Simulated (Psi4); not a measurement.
# GeH2 (SMILES [H][Ge][H]): B2PLYP/cc-pVTZ (density fitting, density fitting for correlation, sweep point 6)

Aim: the energy change on altering one bond length of GeH2 at B2PLYP/cc-pVTZ (density fitting, density fitting for correlation, sweep point 6), from 2 runs. 

Program for the calculation: Psi4 1.11.

8 further runs of the same task are left out: 8 for a known fault of the program.

### 1 The molecule

GeH2 has 3 atoms, charge 0, and is taken as a singlet. SMILES: `[H][Ge][H]`. Geometry: a GFN2-xTB relaxation, a rough one for these elements and not checked as a minimum.

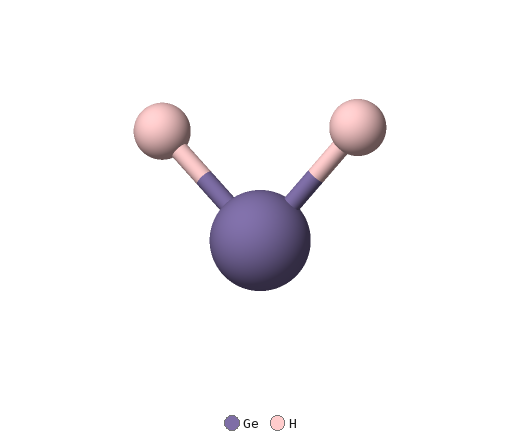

Viewed from a chosen angle; germanium purple, hydrogen pink.

### 2 A single-point energy at B2PLYP/cc-pVTZ (density fitting, density fitting for correlation, sweep point 6)

File geh2.py:

```python
import psi4

psi4.set_memory('1600 MB')
psi4.set_num_threads(1)
psi4.set_output_file('run.log', False)

geom = psi4.geometry("""
0 1
Ge     0.00867384    -0.01710202    -1.47591390
H      2.07650665    -0.03367492     0.75294248
H     -2.08518050     0.05077694     0.72297142
units bohr
symmetry c1
""")

psi4.set_options({
    'puream': True,
    'scf_type': 'df',
    'dft_radial_points': 99,
    'dft_spherical_points': 590,
    'num_frozen_docc': 9,
})

e = psi4.energy("b2plyp/cc-pVTZ", molecule=geom)
print(f'b2plyp/cc-pVTZ energy: {e:.10f} Eh')
for k, v in sorted(psi4.core.scalar_variables().items()):
    print(f'{k:45s} {v:18.10f}')
```

The run is started by

```
$ python geh2.py
```

run.log:

```text
h
    h
    h

    -----------------------------------------------------------------------

    Memory:     1.5 GiB
    Threads:    1
                ecpint, einsums, f̶o̶r̶t̶e̶, gauxc, gcp, g̶d̶m̶a̶, geometric, g̶p̶u̶_̶d̶f̶c̶c̶,
                i̶n̶t̶e̶g̶r̶a̶t̶o̶r̶x̶x̶, i̶p̶i̶, libefp, m̶d̶i̶, m̶p̶2̶d̶, m̶r̶c̶c̶, ooo,
                o̶p̶e̶n̶f̶e̶r̶m̶i̶o̶n̶p̶s̶i̶4̶, pcmsolver, p̶s̶i̶4̶f̶o̶c̶k̶c̶i̶, p̶s̶i̶x̶a̶s̶,
                p̶y̶e̶i̶n̶s̶u̶m̶s̶, r̶e̶s̶p̶, s̶i̶m̶i̶n̶t̶, s̶n̶s̶m̶p̶2̶,
                v̶2̶r̶d̶m̶_̶c̶a̶s̶s̶c̶f̶

   => Loading Basis Set <=

    Name: CC-PVTZ
    Role: ORBITAL
    Keyword: BASIS

         ---------------------------------------------------------
                                   SCF
                              RKS Reference
                        1 Threads,   1525 MiB Core
         ---------------------------------------------------------

  ==> Geometry <==

    Molecular point group: c1
    Full point group: Cs

    Geometry (in Bohr), charge = 0, multiplicity = 1:

       Center              X                  Y                   Z               Mass
    ------------   -----------------  -----------------  -----------------  -----------------
         GE          -0.000359154380    -0.058768351753     0.000000000000    73.921177761000
         H           -2.068100472782     2.170234518135    -0.000000000000     1.007825032230
         H            2.094443452878     2.140261488310     0.000000000000     1.007825032230

  Running in c1 symmetry.

  Rotational constants: A =      6.89453  B =      6.25864  C =      3.28061 [cm^-1]
  Rotational constants: A = 206692.72907  B = 187629.20082  C =  98350.07549 [MHz]
  Nuclear repulsion =   21.301569508545288

  Charge       = 0
  Multiplicity = 1
  Electrons    = 34
  Nalpha       = 17
  Nbeta        = 17

  ==> Algorithm <==

  SCF Algorithm Type is DF.
  DIIS enabled.
  MOM disabled.
  Fractional occupation disabled.
  Guess Type is SAD.
  Energy threshold   = 1.00e-06
  Density threshold  = 1.00e-06
  Integral threshold = 1.00e-12

  ==> Primary Basis <==

  Basis Set: CC-PVTZ
    Blend: CC-PVTZ
    Number of shells: 27
    Number of basis functions: 71
    Number of Cartesian functions: 79
    Spherical Harmonics?: true
    Max angular momentum: 3

  ==> DFT Potential <==

   => LibXC <=

    Version 7.1.2

   => Composite Functional: B2PLYP <=

    B2PLYP Double Hybrid Exchange-Correlation Functional

    Deriv               =              1
    GGA                 =           TRUE
    Meta                =          FALSE

    Exchange Hybrid     =           TRUE
    MP2 Hybrid          =           TRUE

   => Exchange Functionals <=

    0.4700     XC_GGA_X_B88

   => Exact (HF) Exchange <=

    0.5300               HF

   => Correlation Functionals <=

    0.7300     XC_GGA_C_LYP

   => MP2 Correlation <=

    0.2700       MP2

   => LibXC Density Thresholds  <==

    XC_GGA_C_LYP:  1.00E-14
    XC_GGA_X_B88:  1.00E-15

   => Molecular Quadrature <=

    Radial Scheme          =       TREUTLER
    Pruning Scheme         =           NONE
    Nuclear Scheme         =       TREUTLER

    Blocking Scheme        =         OCTREE
    BS radius alpha        =              1
    Pruning alpha          =              1
    Radial Points          =             99
    Spherical Points       =            590
    Total Points           =         167484
    Total Blocks           =           1293
    Max Points             =            256
    Max Functions          =             71
    Weights Tolerance      =       1.00E-15

   => Loading Basis Set <=

    Name: (CC-PVTZ AUX)
    Role: JKFIT
    Keyword: DF_BASIS_SCF

  ==> Integral Setup <==

  DFHelper Memory: AOs need 0.012 GiB; user supplied 0.786 GiB.
  SCF_SUBTYPE=INCORE selected. In-core MEM_DF algorithm will be used.
  Using in-core AOs.

  ==> MemDFJK: Density-Fitted J/K Matrices <==

    J tasked:                   Yes
    K tasked:                   Yes
    wK tasked:                   No
    Memory [MiB]:               804
    Algorithm:                 Core
    Schwarz Cutoff:           1E-12
    Mask sparsity (%):       0.0000
    Fitting Condition:        1E-10

   => Auxiliary Basis Set <=

  Basis Set: (CC-PVTZ AUX)
    Blend: CC-PVTZ-JKFIT
    Number of shells: 71
    Number of basis functions: 267
    Number of Cartesian functions: 339
    Spherical Harmonics?: true
    Max angular momentum: 4

  Cached 100.0% of DFT collocation blocks in 0.332 [GiB].

  Minimum eigenvalue in the overlap matrix is 4.2148358395E-03.
  Reciprocal condition number of the overlap matrix is 9.4143396619E-04.
    Using symmetric orthogonalization.

  ==> Pre-Iterations <==

  SCF Guess: Superposition of Atomic Densities via on-the-fly atomic UHF (no occupation information).

   -------------------------
    Irrep   Nso     Nmo
   -------------------------
     A         71      71
   -------------------------
    Total      71      71
   -------------------------

  ==> Iterations <==

                           Total Energy        Delta E     RMS |[F,P]|

   @DF-RKS iter SAD: -2073.85642607838554   -2.07386e+03   0.00000e+00
   @DF-RKS iter   1: -2076.68491915449795   -2.82849e+00   2.77968e-02 ADIIS/DIIS
   @DF-RKS iter   2: -2076.76820896264098   -8.32898e-02   3.27717e-02 ADIIS/DIIS
   @DF-RKS iter   3: -2077.72984800471841   -9.61639e-01   6.62964e-04 ADIIS/DIIS
   @DF-RKS iter   4: -2077.73091387739851   -1.06587e-03   2.59819e-04 ADIIS/DIIS
   @DF-RKS iter   5: -2077.73111797646789   -2.04099e-04   3.33534e-05 DIIS
   @DF-RKS iter   6: -2077.73112099860373   -3.02214e-06   3.72955e-06 DIIS
   @DF-RKS iter   7: -2077.73112109650583   -9.79021e-08   8.11141e-07 DIIS
  Energy and wave function converged.

  ==> Post-Iterations <==

   Electrons on quadrature grid:
      Ntotal   =   34.0000000498 ; deviation = 4.978e-08

    Orbital Energies [Eh]
    ---------------------

    Doubly Occupied:

       1A   -401.471622     2A    -50.773007     3A    -45.114068
       4A    -45.111136     5A    -45.110413     6A     -6.624795
       7A     -4.719719     8A     -4.709529     9A     -4.706676
      10A     -1.397223    11A     -1.393922    12A     -1.391172
      13A     -1.383949    14A     -1.381142    15A     -0.583390
      16A     -0.357527    17A     -0.291033

    Virtual:

      18A     -0.070290    19A      0.064995    20A      0.101145
      21A      0.185546    22A      0.216694    23A      0.231402
      24A      0.238446    25A      0.273003    26A      0.277724
      27A      0.278332    28A      0.353046    29A      0.398550
      30A      0.487332    31A      0.533047    32A      0.785684
      33A      0.845160    34A      0.855728    35A      0.860521
      36A      1.051582    37A      1.077701    38A      1.104004
      39A      1.195383    40A      1.213398    41A      1.215719
      42A      1.220431    43A      1.258126    44A      1.285312
      45A      1.331715    46A      1.345548    47A      1.413747
      48A      1.443743    49A      1.556597    50A      1.586432
      51A      1.603490    52A      1.918018    53A      2.092355
      54A      2.736080    55A      3.081368    56A      3.318149
      57A      3.342248    58A      3.386954    59A      3.426801
      60A      3.512411    61A      3.608216    62A      3.610755
      63A      3.780919    64A      3.866531    65A      3.986167
      66A      4.007769    67A      4.028856    68A      4.102199
      69A      4.164385    70A      4.656176    71A      4.731951

    Final Occupation by Irrep:
              A
    DOCC [    17 ]
    NA   [    17 ]
    NB   [    17 ]

  @DF-RKS Final Energy: -2077.73112109650583

   => Energetics <=

    Nuclear Repulsion Energy =             21.3015695085452883
    One-Electron Energy =               -2938.2827710033525364
    Two-Electron Energy =                 877.1723255363497174
    DFT Exchange-Correlation Energy =     -37.9222451380479697
    Empirical Dispersion Energy =           0.0000000000000000
    VV10 Nonlocal Energy =                  0.0000000000000000
    Total Energy =                      -2077.7311210965058308

Computation Completed

Properties will be evaluated at   0.000000,   0.000000,   0.000000 [a0]

Properties computed using the SCF density matrix

 Multipole Moments:

 ------------------------------------------------------------------------------------
     Multipole            Electronic (a.u.)      Nuclear  (a.u.)        Total (a.u.)
 ------------------------------------------------------------------------------------

 L = 1.  Multiply by 2.5417464519 to convert [e a0] to [Debye]
 Dipole X            :         -0.0141532            0.0148500            0.0006968
 Dipole Y            :         -2.5509861            2.4299088           -0.1210774
 Dipole Z            :         -0.0000000           -0.0000000           -0.0000000
 Magnitude           :                                                    0.1210794

 ------------------------------------------------------------------------------------

	total time  =          7 seconds =       0.12 minutes

   => Loading Basis Set <=

    Name: (CC-PVTZ AUX)
    Role: RIFIT
    Keyword: DF_BASIS_MP2

	 --------------------------------------------------------
	                          DF-MP2
	      2nd-Order Density-Fitted Moller-Plesset Theory
	              RMP2 Wavefunction,   1 Threads

	 --------------------------------------------------------

   => Auxiliary Basis Set <=

  Basis Set: (CC-PVTZ AUX)
    Blend: CC-PVTZ-RI
    Number of shells: 58
    Number of basis functions: 226
    Number of Cartesian functions: 296
    Spherical Harmonics?: true
    Max angular momentum: 5

	 --------------------------------------------------------
	                 NBF =    71, NAUX =   226
	 --------------------------------------------------------
	   CLASS    FOCC     OCC    AOCC    AVIR     VIR    FVIR
	   PAIRS       9      17       8      54      54       0
	 --------------------------------------------------------

	-----------------------------------------------------------
	 ==================> DF-MP2 Energies <====================
	-----------------------------------------------------------
	 Reference Energy          =   -2077.7311210965058308 [Eh]
	 Singles Energy            =      -0.0000000000000000 [Eh]
	 Same-Spin Energy          =      -0.0513166673856768 [Eh]
	 Opposite-Spin Energy      =      -0.1736762345412752 [Eh]
	 Correlation Energy        =      -0.2249929019269520 [Eh]
	 Total Energy              =   -2077.9561139984325564 [Eh]
	-----------------------------------------------------------
	 ================> DF-SCS-MP2 Energies <==================
	-----------------------------------------------------------
	 SCS Same-Spin Scale       =       0.3333333333333333 [-]
	 SCS Opposite-Spin Scale   =       1.2000000000000000 [-]
	 SCS Same-Spin Energy      =      -0.0171055557952256 [Eh]
	 SCS Opposite-Spin Energy  =      -0.2084114814495302 [Eh]
	 SCS Correlation Energy    =      -0.2255170372447558 [Eh]
	 SCS Total Energy          =   -2077.9566381337504026 [Eh]
	-----------------------------------------------------------

    B2PLYP Energy Summary
    ---------------------
    DFT Reference Energy                  = -2077.7311210965058308
    Scaled MP2 Correlation                =    -0.0607480835202771
    @Final double-hybrid DFT total energy = -2077.7918691800259694

	total time  =          0 seconds =       0.00 minutes
```

The script printed:

```text
b2plyp/cc-pVTZ energy: -2077.7918691800 Eh
B2PLYP DOUBLE-HYBRID CORRECTION ENERGY             -0.0607480835
B2PLYP TOTAL ENERGY                             -2077.7918691800
CURRENT ENERGY                                  -2077.7918691800
CURRENT REFERENCE ENERGY                        -2077.7311210965
DD SOLVATION ENERGY                                 0.0000000000
DFT FUNCTIONAL TOTAL ENERGY                     -2077.7311210965
DFT TOTAL ENERGY                                -2077.7918691800
DFT VV10 ENERGY                                     0.0000000000
DFT XC ENERGY                                     -37.9222451380
DOUBLE-HYBRID CORRECTION ENERGY                    -0.0607480835
GRID ELECTRONS ALPHA                               17.0000000249
GRID ELECTRONS BETA                                17.0000000249
GRID ELECTRONS TOTAL                               34.0000000498
NUCLEAR REPULSION ENERGY                           21.3015695085
ONE-ELECTRON ENERGY                             -2938.2827710034
PCM POLARIZATION ENERGY                             0.0000000000
PE ENERGY                                           0.0000000000
SCF ITERATION ENERGY                            -2077.7311210965
SCF ITERATIONS                                      7.0000000000
SCF TOTAL ENERGY                                -2077.7311210965
TWO-ELECTRON ENERGY                               877.1723255363
XC GRID RADIAL POINTS                              99.0000000000
XC GRID SPHERICAL POINTS                          590.0000000000
XC GRID TOTAL POINTS                           167484.0000000000
```

It took 8.7 s on 1 thread of Intel Xeon Platinum 8488C (Sapphire Rapids), shared host; peak memory 0.94 GiB.

(Part 1 of 2 ends here.)
